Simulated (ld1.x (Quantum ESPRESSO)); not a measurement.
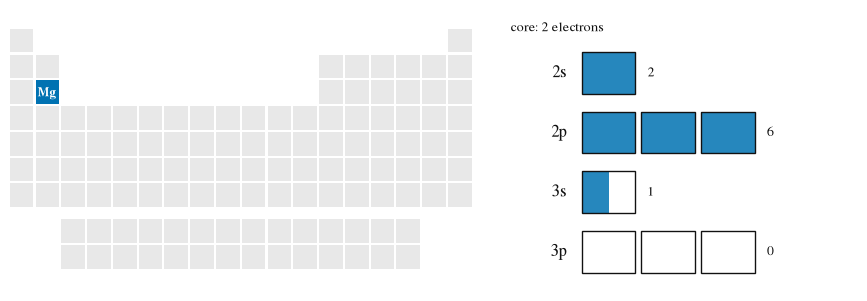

*Left, the place of magnesium in the periodic table; right, the valence shells of the reference configuration: a box for each of the 2l + 1 orbitals, shaded by the share of the shell that is filled, with the electron count at the right.*

## Pseudopotential generation: Mg (part 1 of 2)

Magnesium (Mg, Z = 12), core [He], reference valence 2s2 2p6 3s1 3p0 (an ion of charge +1), valence charge 10. Computed at this level: PAW potential, PBE, scalar-relativistic, made with ld1.x (Quantum ESPRESSO) 7.5.

**Input file**
```
 &input
   title='Mg', zed=12., rel=1, dft='PBE', iswitch=3,
   config='[Ne] 3s1 3p0',
   nld=2, rlderiv=1.40, eminld=-9.0, emaxld=5.0, deld=0.04
 /
 &inputp
   pseudotype=3, lpaw=.true., tm=.true., lloc=-1, rcloc=1.10,
   nlcc=.true., new_core_ps=.true.,
   which_augfun='BESSEL', rmatch_augfun=0.70,
   file_pseudopw='Mg.UPF', file_wfcaegen='ae.wfc', file_wfcncgen='nc.wfc', file_beta='beta', file_chi='chi', file_wfcusgen='us.wfc'
 /
4
2S  1  0   2.00   0.00  1.00  1.30  0.0
3S  2  0   1.00   0.00  1.00  1.30  0.0
2P  2  1   6.00   0.00  1.00  1.25  0.0
3P  3  1   0.00   0.00  1.00  1.25  0.0
 &test
   configts(1)='2s2 2p6 3s1 3p0'
 /
```

**Input of the test run**
```
 &input
   title='Mg', zed=12., rel=1, dft='PBE', iswitch=2,
   config='[Ne] 3s1 3p0'
 /
 &test
   file_pseudo='Mg.UPF', nconf=8,
   configts(1)='2s2 2p6 3s1 3p0',
   configts(2)='2s2 2p6 3s2 3p0',
   configts(3)='2s2 2p6 3s0 3p0',
   configts(4)='2s2 2p6 3s1.5 3p0',
   configts(5)='2s1 2p6 3s2 3p0',
   configts(6)='2s2 2p6 3s1 3p1',
   configts(7)='2s2 2p5 3s2 3p0',
   configts(8)='2s2 2p6 3s0 3p2'
 /
```

Hardware: 1 CPU thread, shared host.

Command:
```bash
ld1.x < Mg.in > Mg.out
```

**Log**
```
     Program LD1 v.7.5
     --------------------------- All-electron run ----------------------------

     Mg
     scalar relativistic calculation

     atomic number is 12.00
     dft =PBE   lsd =0 sic =0 latt =0  beta=0.20 tr2=1.0E-14
     Exchange-correlation= PBE
                           (   1   4   3   4   0   0   0)
     mesh =1129 r(mesh) = 100.99726 a.u. xmin = -7.00 dx = 0.01250
     1 Ry =  13.60569312 eV, c = 137.03599908

     n l     nl                  e(Ry)          e(Ha)          e(eV)
     1 0     1S 1( 2.00)       -93.2602       -46.6301     -1268.8700
     2 0     2S 1( 2.00)        -6.5351        -3.2676       -88.9147
     2 1     2P 1( 6.00)        -4.0921        -2.0460       -55.6758
     3 0     3S 1( 1.00)        -0.8363        -0.4181       -11.3780
     3 1     3P 1( 0.00)        -0.5180        -0.2590        -7.0479

     final scf error:  9.9E-15 reached in  28 iterations

     Etot =    -399.975562 Ry,    -199.987781 Ha,   -5441.944747 eV

     Ekin =     400.468939 Ry,     200.234469 Ha,    5448.657487 eV
     Encl =    -952.486877 Ry,    -476.243438 Ha,  -12959.244151 eV
     Eh   =     184.339015 Ry,      92.169507 Ha,    2508.060065 eV
     Exc  =     -32.296638 Ry,     -16.148319 Ha,    -439.418147 eV

     normalization and overlap integrals

     s(1S/1S) =  1.000000  <r> =   0.1306  <r2> =    0.0230  r(max) =   0.0854
     s(2S/2S) =  1.000000  <r> =   0.6965  <r2> =    0.5842  r(max) =   0.5434
     s(2P/2P) =  1.000000  <r> =   0.6877  <r2> =    0.6072  r(max) =   0.4796
     s(3S/3S) =  1.000000  <r> =   2.7935  <r2> =    9.0124  r(max) =   2.3457
     s(3P/3P) =  1.000000  <r> =   3.5035  <r2> =   14.2786  r(max) =   2.9011

     ------------------------ End of All-electron run ------------------------

     --------------------- Generating PAW atomic setup --------------------

      Generating local potential from pseudized AE potential:
      Matching radius rcloc =   1.1000

      Local pseudo, rcloc= 1.094 Estimated cut-off energy=    19.73 Ry

      Computing core charge for nlcc:

       r > 0.19 : true rho core
      Core charge pseudized with two Bessel functions
      Integrated core pseudo-charge :   1.58
      Wfc-us  2S rcutus= 1.304  Estimated cut-off energy=    31.51 Ry
      Wfc-us  3S rcutus= 1.304  Estimated cut-off energy=    66.50 Ry
      Wfc-us  2P rcutus= 1.240  Estimated cut-off energy=    53.57 Ry
      Wfc-us  3P rcutus= 1.240  Estimated cut-off energy=   102.96 Ry

     Required augmentation: BESSEL   radius:    0.700000
     Suggested rho cutoff for augmentation: 109.16 Ry

     Estimated PAW energy = -140.705471 Ryd

     The PAW screened D coefficients
    -1.73132     0.91091     0.00000     0.00000
     0.91091     0.16534     0.00000     0.00000
     0.00000     0.00000    -4.01660    -0.71013
     0.00000     0.00000    -0.71013    -0.60548

     The PAW descreened D coefficients (US)
     1.98193    -1.23156     0.00000     0.00000
    -1.23156    -1.70422     0.00000     0.00000
     0.00000     0.00000     4.18979    -0.63495
     0.00000     0.00000    -0.63495    -1.13143

     ------------------- End of pseudopotential generation -------------------

     --------------------------- All-electron run ----------------------------

     Mg
     scalar relativistic calculation

     atomic number is 12.00
     dft = SLA  PW   PBX  PBC   lsd =0 sic =0 latt =0  beta=0.20 tr2=1.0E-14
     Exchange-correlation=  SLA  PW   PBX  PBC
                           (   1   4   3   4   0   0   0)
     mesh =1129 r(mesh) = 100.99726 a.u. xmin = -7.00 dx = 0.01250
     1 Ry =  13.60569312 eV, c = 137.03599908

     n l     nl                  e(Ry)          e(Ha)          e(eV)
     1 0     1S 1( 2.00)       -93.2602       -46.6301     -1268.8700
     2 0     2S 1( 2.00)        -6.5351        -3.2676       -88.9147
     2 1     2P 1( 6.00)        -4.0921        -2.0460       -55.6758
     3 0     3S 1( 1.00)        -0.8363        -0.4181       -11.3780
     3 1     3P 1( 0.00)        -0.5180        -0.2590        -7.0479

     final scf error:  9.9E-15 reached in  28 iterations

     Etot =    -399.975562 Ry,    -199.987781 Ha,   -5441.944747 eV

     Ekin =     400.468939 Ry,     200.234469 Ha,    5448.657487 eV
     Encl =    -952.486877 Ry,    -476.243438 Ha,  -12959.244151 eV
     Eh   =     184.339015 Ry,      92.169507 Ha,    2508.060065 eV
     Exc  =     -32.296638 Ry,     -16.148319 Ha,    -439.418147 eV

     normalization and overlap integrals

     s(1S/1S) =  1.000000  <r> =   0.1306  <r2> =    0.0230  r(max) =   0.0854
     s(2S/2S) =  1.000000  <r> =   0.6965  <r2> =    0.5842  r(max) =   0.5434
     s(2P/2P) =  1.000000  <r> =   0.6877  <r2> =    0.6072  r(max) =   0.4796
     s(3S/3S) =  1.000000  <r> =   2.7935  <r2> =    9.0124  r(max) =   2.3457
     s(3P/3P) =  1.000000  <r> =   3.5035  <r2> =   14.2786  r(max) =   2.9011

     ------------------------ End of All-electron run ------------------------

     Computing logarithmic derivative in   1.39635
     Computing logarithmic derivative in   1.39635
     Computing the partial wave expansion
     R is outside the sphere for l=    0 j= 0.00
     R is outside the sphere for l=    0 j= 0.00
     R is outside the sphere for l=    1 j= 0.00
     R is outside the sphere for l=    1 j= 0.00

     ---------------------- Testing the pseudopotential ----------------------

     Mg
     scalar relativistic calculation

     atomic number is 12.00   valence charge is 10.00
     dft = SLA  PW   PBX  PBC   lsd =0 sic =0 latt =0  beta=0.20 tr2=1.0E-14
     mesh =1129 r(mesh) = 100.99726 xmin = -7.00 dx = 0.01250

     n l     nl             e AE (Ry)        e PS (Ry)    De AE-PS (Ry)
     1 0     2S   1( 2.00)       -6.53511       -6.53512        0.00001
     2 1     2P   1( 6.00)       -4.09209       -4.09211        0.00002
     2 0     3S   1( 1.00)       -0.83627       -0.83627       -0.00000
     3 1     3P   1( 0.00)       -0.51801       -0.51801       -0.00001

     eps = 1.6E-15  iter = 12

     Etot =    -399.975562 Ry,    -199.987781 Ha,   -5441.944747 eV
     Etotps =  -140.705467 Ry,     -70.352733 Ha,   -1914.395401 eV

     Ekin =     130.408188 Ry,      65.204094 Ha,    1774.293785 eV
     Encl =    -331.362106 Ry,    -165.681053 Ha,   -4508.411132 eV
     Ehrt =      92.545079 Ry,      46.272539 Ha,    1259.139940 eV
     Ecxc =     -32.296627 Ry,     -16.148313 Ha,    -439.417993 eV
     (Ecc =      -8.944521 Ry,      -4.472261 Ha,    -121.696414 eV)

     ---------------------- End of pseudopotential test ----------------------
```

**Output of the test run (extracts)**
```
     ---------------------- Testing the pseudopotential ----------------------

     Mg
     scalar relativistic calculation

     atomic number is 12.00   valence charge is 10.00
     dft =SLA  PW   PBX  PBC   lsd =0 sic =0 latt =0  beta=0.20 tr2=1.0E-14
     mesh =1129 r(mesh) = 100.99726 xmin = -7.00 dx = 0.01250

     n l     nl             e AE (Ry)        e PS (Ry)    De AE-PS (Ry)
     1 0     2S   1( 2.00)       -6.53511       -6.53512        0.00001
     2 1     2P   1( 6.00)       -4.09209       -4.09211        0.00002
     2 0     3S   1( 1.00)       -0.83627       -0.83627       -0.00000
     3 1     3P   1( 0.00)       -0.51801       -0.51801       -0.00001

     eps = 1.5E-15  iter = 12

     Etot =    -399.975562 Ry,    -199.987781 Ha,   -5441.944747 eV
     Etotps =  -140.705467 Ry,     -70.352733 Ha,   -1914.395401 eV

     Ekin =     130.408188 Ry,      65.204094 Ha,    1774.293785 eV
     Encl =    -331.362106 Ry,    -165.681053 Ha,   -4508.411132 eV
     Ehrt =      92.545079 Ry,      46.272539 Ha,    1259.139940 eV
     Ecxc =     -32.296627 Ry,     -16.148313 Ha,    -439.417994 eV
     (Ecc =      -8.944521 Ry,      -4.472261 Ha,    -121.696414 eV)

     ---------------------- End of pseudopotential test ----------------------

     ---------------------- Testing the pseudopotential ----------------------

     Mg
     scalar relativistic calculation

     atomic number is 12.00   valence charge is 10.00
     dft =SLA  PW   PBX  PBC   lsd =0 sic =0 latt =0  beta=0.20 tr2=1.0E-14
     mesh =1129 r(mesh) = 100.99726 xmin = -7.00 dx = 0.01250

     n l     nl             e AE (Ry)        e PS (Ry)    De AE-PS (Ry)
     1 0     2S   1( 2.00)       -5.86852       -5.80878       -0.05974  !
     2 1     2P   1( 6.00)       -3.42605       -3.35956       -0.06649  !
     2 0     3S   1( 2.00)       -0.34584       -0.34015       -0.00569  !
     3 1     3P   1( 0.00)       -0.09776       -0.09904        0.00128

     eps = 2.0E-15  iter = 18

     Etot =    -400.560618 Ry,    -200.280309 Ha,   -5449.904849 eV
     Etotps =  -141.281802 Ry,     -70.640901 Ha,   -1922.236844 eV
     dEtot_ae =      -0.585057 Ry
     dEtot_ps =      -0.576335 Ry,   Delta E=      -0.008721 Ry

     Ekin =     130.182093 Ry,      65.091046 Ha,    1771.217604 eV
     Encl =    -337.966270 Ry,    -168.983135 Ha,   -4598.265357 eV
     Ehrt =      99.260555 Ry,      49.630277 Ha,    1350.508647 eV
     Ecxc =     -32.758180 Ry,     -16.379090 Ha,    -445.697739 eV
     (Ecc =      -8.944521 Ry,      -4.472261 Ha,    -121.696414 eV)

     ---------------------- End of pseudopotential test ----------------------

     ---------------------- Testing the pseudopotential ----------------------

     Mg
     scalar relativistic calculation

     atomic number is 12.00   valence charge is 10.00
     dft =SLA  PW   PBX  PBC   lsd =0 sic =0 latt =0  beta=0.20 tr2=1.0E-14
     mesh =1129 r(mesh) = 100.99726 xmin = -7.00 dx = 0.01250

     n l     nl             e AE (Ry)        e PS (Ry)    De AE-PS (Ry)
     1 0     2S   1( 2.00)       -7.34754       -7.34719       -0.00034
     2 1     2P   1( 6.00)       -4.90276       -4.90231       -0.00045
     2 0     3S   1( 0.00)       -1.34541       -1.35613        0.01072  !
     3 1     3P   1( 0.00)       -0.94730       -0.94746        0.00016

     eps = 2.5E-15  iter = 10

     Etot =    -398.871176 Ry,    -199.435588 Ha,   -5426.918820 eV
     Etotps =  -139.601020 Ry,     -69.800510 Ha,   -1899.368645 eV
     dEtot_ae =       1.104385 Ry
     dEtot_ps =       1.104446 Ry,   Delta E=      -0.000061 Ry

     Ekin =     129.194783 Ry,      64.597391 Ha,    1757.784569 eV
     Encl =    -322.580997 Ry,    -161.290498 Ha,   -4388.938047 eV
     Ehrt =      85.690483 Ry,      42.845241 Ha,    1165.878413 eV
     Ecxc =     -31.905290 Ry,     -15.952645 Ha,    -434.093579 eV
     (Ecc =      -8.944521 Ry,      -4.472261 Ha,    -121.696414 eV)

     ---------------------- End of pseudopotential test ----------------------

     ---------------------- Testing the pseudopotential ----------------------

     Mg
     scalar relativistic calculation

     atomic number is 12.00   valence charge is 10.00
     dft =SLA  PW   PBX  PBC   lsd =0 sic =0 latt =0  beta=0.20 tr2=1.0E-14
     mesh =1129 r(mesh) = 100.99726 xmin = -7.00 dx = 0.01250

     n l     nl             e AE (Ry)        e PS (Ry)    De AE-PS (Ry)
     1 0     2S   1( 2.00)       -6.18174       -6.12299       -0.05874  !
     2 1     2P   1( 6.00)       -3.73906       -3.67416       -0.06490  !
     2 0     3S   1( 1.50)       -0.58208       -0.57486       -0.00722  !
     3 1     3P   1( 0.00)       -0.29702       -0.29672       -0.00030

     eps = 9.1E-15  iter = 18

     Etot =    -400.329531 Ry,    -200.164766 Ha,   -5446.760749 eV
     Etotps =  -141.053985 Ry,     -70.526993 Ha,   -1919.137236 eV
     dEtot_ae =      -0.353970 Ry
     dEtot_ps =      -0.348518 Ry,   Delta E=      -0.005451 Ry

     Ekin =     130.038740 Ry,      65.019370 Ha,    1769.267190 eV
     Encl =    -334.800785 Ry,    -167.400392 Ha,   -4555.196734 eV
     Ehrt =      96.279123 Ry,      48.139561 Ha,    1309.944195 eV
     Ecxc =     -32.571063 Ry,     -16.285531 Ha,    -443.151887 eV
     (Ecc =      -8.944521 Ry,      -4.472261 Ha,    -121.696414 eV)

     ---------------------- End of pseudopotential test ----------------------

     ---------------------- Testing the pseudopotential ----------------------

     Mg
     scalar relativistic calculation

     atomic number is 12.00   valence charge is 10.00
     dft =SLA  PW   PBX  PBC   lsd =0 sic =0 latt =0  beta=0.20 tr2=1.0E-14
     mesh =1129 r(mesh) = 100.99726 xmin = -7.00 dx = 0.01250

     n l     nl             e AE (Ry)        e PS (Ry)    De AE-PS (Ry)
     1 0     2S   1( 1.00)       -7.61916       -7.28077       -0.33839  !
     2 1     2P   1( 6.00)       -5.19258       -4.83497       -0.35761  !
     2 0     3S   1( 2.00)       -1.04357       -1.05966        0.01609  !
     3 1     3P   1( 0.00)       -0.65925       -0.62316       -0.03609  !

     eps = 5.6E-15  iter = 22

     Etot =    -393.837640 Ry,    -196.918820 Ha,   -5358.434074 eV
     Etotps =  -134.738271 Ry,     -67.369135 Ha,   -1833.207566 eV
     dEtot_ae =       6.137921 Ry
     dEtot_ps =       5.967196 Ry,   Delta E=       0.170725 Ry

     Ekin =     123.416990 Ry,      61.708495 Ha,    1679.173694 eV
     Encl =    -313.193890 Ry,    -156.596945 Ha,   -4261.219956 eV
     Ehrt =      86.343137 Ry,      43.171569 Ha,    1174.758232 eV
     Ecxc =     -31.304509 Ry,     -15.652254 Ha,    -425.919537 eV
     (Ecc =      -8.944521 Ry,      -4.472261 Ha,    -121.696414 eV)

     ---------------------- End of pseudopotential test ----------------------
```

(Continued in part 2.) Outcome of the run: generated, but the overlap operator is not positive, so unusable.

Run time: the run behind this took 1.3 s (wall time) on one thread (processor not recorded).
